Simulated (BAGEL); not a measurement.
**CH3Cu (SMILES [CH3][Cu]) at B3LYP/6-31G(d) (density fitting with qzvpp-jkfit, spherical functions)**

Aim: the energy change on altering one bond length of CH3Cu at B3LYP/6-31G* (density fitting with qzvpp-jkfit, spherical functions), from 2 runs. 

The results are computed with BAGEL 1.2.2.

12 further runs of the same task are left out: 8 that didn't finish, 4 set aside as unsound or not needed. Runs told in other sessions of the task aren't counted.

### Step 1. Starting point

The species is CH3Cu (5 atoms), meant as a singlet with charge 0. SMILES: `[CH3][Cu]`. Geometry: relaxed at PBE0-D4/def2-TZVP.

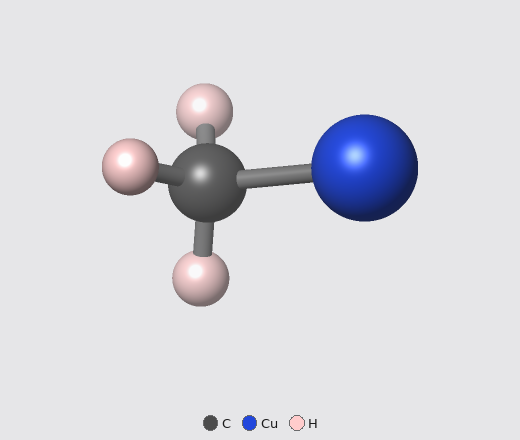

The structure, seen from a chosen angle (carbon dark grey, copper blue, hydrogen pink).

### Step 2. The energy at B3LYP/6-31G(d) (density fitting with qzvpp-jkfit, spherical functions)

Contents of calc.json:

```json
{ "bagel": [

{
  "title": "molecule",
  "basis": "6-31gs.json",
  "df_basis": "qzvpp-jkfit",
  "angstrom": "true",
  "geometry": [
    { "atom": "C", "xyz": [   -0.150500,   -0.011200,   -0.063800 ] },
    { "atom": "Cu", "xyz": [    1.645400,   -0.050900,    0.557400 ] },
    { "atom": "H", "xyz": [   -0.698700,   -0.835400,    0.396000 ] },
    { "atom": "H", "xyz": [   -0.148200,   -0.119400,   -1.149800 ] },
    { "atom": "H", "xyz": [   -0.598100,    0.943200,    0.218900 ] }
  ]
},
{ "title": "ks", "xc_func": "b3lyp" },
{ "title": "print", "file": "orbitals.molden", "orbitals": "true" }

]}
```

The basis set 6-31G* is read from a file made from the Basis Set Exchange's data (not shown).

On the command line:

```bash
$ BAGEL_NUM_THREADS=1 BAGEL calc.json > calc.out
```

What it wrote:

```text
* using 1 threads per process

  ===============================================================
  ===============================================================

  *** Geometry ***

  { "atom" : "C", "xyz" : [     -0.284404,     -0.021165,     -0.120565 ] },
  { "atom" : "Cu", "xyz" : [      3.109355,     -0.096187,      1.053333 ] },
  { "atom" : "H", "xyz" : [     -1.320352,     -1.578677,      0.748332 ] },
  { "atom" : "H", "xyz" : [     -0.280057,     -0.225633,     -2.172807 ] },
  { "atom" : "H", "xyz" : [     -1.130245,      1.782390,      0.413661 ] },

  Number of auxiliary basis functions:      393

  Since a DF basis is specified, we compute 2- and 3-index integrals:
    o Being stored without compression. Storage requirement is 0.009 GB

  Number of basis functions:       54
  Number of electrons      :       38

    * METHOD: MOLECULE                             0.11

  *** Kohn-Sham DFT ***

    * Removing 7666 points whose weight is below 1.00e-10
    * Grid points: 66864

  === Nuclear Repulsion ===
    76.6427784355

       - DIIS with orbital gradients will be used.

  === KS iteration (b3lyp / 6-31gs.json) ===
      0      -1635.57145623          0.11590030           0.09
      1      -1483.14727355          0.25711736           0.09
      2      -1591.43500588          0.16055568           0.09
      3      -1637.96926759          0.26890053           0.09
      4      -1676.71848528          0.11716803           0.09
      5      -1679.93354471          0.02845554           0.09
      6      -1679.93537983          0.02883863           0.09
      7      -1664.17862844          0.23251384           0.09
      8      -1680.08637901          0.01340913           0.09
      9      -1680.12093111          0.00096726           0.09
     10      -1680.12115283          0.00018023           0.09
     11      -1680.12116027          0.00003350           0.09
     12      -1680.12116068          0.00000759           0.09
     13      -1680.12116072          0.00000324           0.09
     14      -1680.12116071          0.00000663           0.09
     15      -1680.12116072          0.00000066           0.09
     16      -1680.12116072          0.00000022           0.09
     17      -1680.12116072          0.00000028           0.09
     18      -1680.12116072          0.00000004           0.09
     19      -1680.12116072          0.00000002           0.09
     20      -1680.12116072          0.00000000           0.10
    * SCF iteration converged.

    * Permanent dipole moment:
           (   -0.561467,     0.012399,    -0.194225) a.u.

    * METHOD: KS                                   2.04

    * METHOD: PRINT                                0.01

  ===============================================================
```

Run time: 2.3 s. Hardware: 1 thread of Arm Neoverse V2, shared host; peak memory 0.21 GiB.

### Step 3. The distorted shape, same level

Contents of input.json:

```json
{ "bagel" : [

{
  "title" : "molecule",
  "basis" : "6-31gs.json",
  "df_basis" : "qzvpp-jkfit",
  "angstrom" : true,
  "geometry" : [
    { "atom" : "C", "xyz" : [      -0.419863,      -0.005245,      -0.156972 ] },
    { "atom" : "Cu", "xyz" : [       1.645400,      -0.050900,       0.557400 ] },
    { "atom" : "H", "xyz" : [      -0.968063,      -0.829445,       0.302828 ] },
    { "atom" : "H", "xyz" : [      -0.417563,      -0.113445,      -1.242972 ] },
    { "atom" : "H", "xyz" : [      -0.867463,       0.949155,       0.125728 ] }
  ]
},

{ "title" : "ks", "xc_func" : "b3lyp" },

{ "title" : "print", "file" : "orbitals.molden", "orbitals" : true }

]}
```

The basis set 6-31G* is read from a file made from the Basis Set Exchange's data (not shown).

On the command line:

```bash
$ BAGEL_NUM_THREADS=1 BAGEL input.json > input.out
```

What it wrote:

```text
* using 1 threads per process

  ===============================================================
  ===============================================================

  *** Geometry ***

  { "atom" : "C", "xyz" : [     -0.793426,     -0.009912,     -0.296634 ] },
  { "atom" : "Cu", "xyz" : [      3.109355,     -0.096187,      1.053333 ] },
  { "atom" : "H", "xyz" : [     -1.829374,     -1.567424,      0.572262 ] },
  { "atom" : "H", "xyz" : [     -0.789080,     -0.214380,     -2.348877 ] },
  { "atom" : "H", "xyz" : [     -1.639267,      1.793643,      0.237591 ] },

  Number of auxiliary basis functions:      393

  Since a DF basis is specified, we compute 2- and 3-index integrals:
    o Being stored without compression. Storage requirement is 0.009 GB

  Number of basis functions:       54
  Number of electrons      :       38

    * METHOD: MOLECULE                             0.11

  *** Kohn-Sham DFT ***

    * Removing 7299 points whose weight is below 1.00e-10
    * Grid points: 67231

  === Nuclear Repulsion ===
    68.5489020757

       - DIIS with orbital gradients will be used.

  === KS iteration (b3lyp / 6-31gs.json) ===
      0      -1634.53202253          0.09951115           0.10
      1      -1474.89593444          0.23648233           0.09
      2      -1590.20290136          0.14704882           0.09
      3      -1631.85325297          0.20657637           0.09
      4      -1677.20222343          0.11358036           0.09
      5      -1679.21414612          0.06228281           0.09
      6      -1679.54021143          0.04958327           0.09
      7      -1680.07252802          0.01095811           0.10
      8      -1680.08366175          0.00594834           0.11
      9      -1680.09318876          0.00147266           0.09
     10      -1680.09355871          0.00052196           0.09
     11      -1680.09362727          0.00004965           0.10
     12      -1680.09362812          0.00001826           0.09
     13      -1680.09362818          0.00001181           0.09
     14      -1680.09362822          0.00000187           0.09
     15      -1680.09362822          0.00000023           0.09
     16      -1680.09362822          0.00000017           0.09
     17      -1680.09362822          0.00000005           0.09
     18      -1680.09362822          0.00000004           0.09
     19      -1680.09362822          0.00000001           0.09
     20      -1680.09362822          0.00000001           0.09
    * SCF iteration converged.

    * Permanent dipole moment:
           (   -0.646545,     0.014285,    -0.223643) a.u.

    * METHOD: KS                                   2.07

    * METHOD: PRINT                                0.01

  ===============================================================
```

It took 2.3 s on 1 thread of Arm Neoverse V2, shared host; peak memory 0.21 GiB.

### Step 4. Outcome

At B3LYP/6-31G* (density fitting with qzvpp-jkfit, spherical functions):

| quantity | value |
| --- | --- |
| first shape: total energy | -1680.12116 Eh |
| first shape: dipole moment | 1.51 D |
| first shape: HOMO energy | -5.29 eV |
| first shape: LUMO energy | -1.76 eV |
| first shape: HOMO–LUMO gap | 3.53 eV |
| distorted shape: total energy | -1680.09363 Eh |
| distorted shape: dipole moment | 1.74 D |
| distorted shape: HOMO energy | -5.05 eV |
| distorted shape: LUMO energy | -2.05 eV |
| distorted shape: HOMO–LUMO gap | 3.00 eV |
| energy change with the C1–Cu2 bond stretched from 1.901 to 2.186 Å | 0.749 eV |

In words: With the C1–Cu2 bond stretched from 1.901 to 2.186 Å the energy rises by 0.75 eV (17.3 kcal/mol). The first shape isn't relaxed at this level, so the change isn't measured from a minimum.
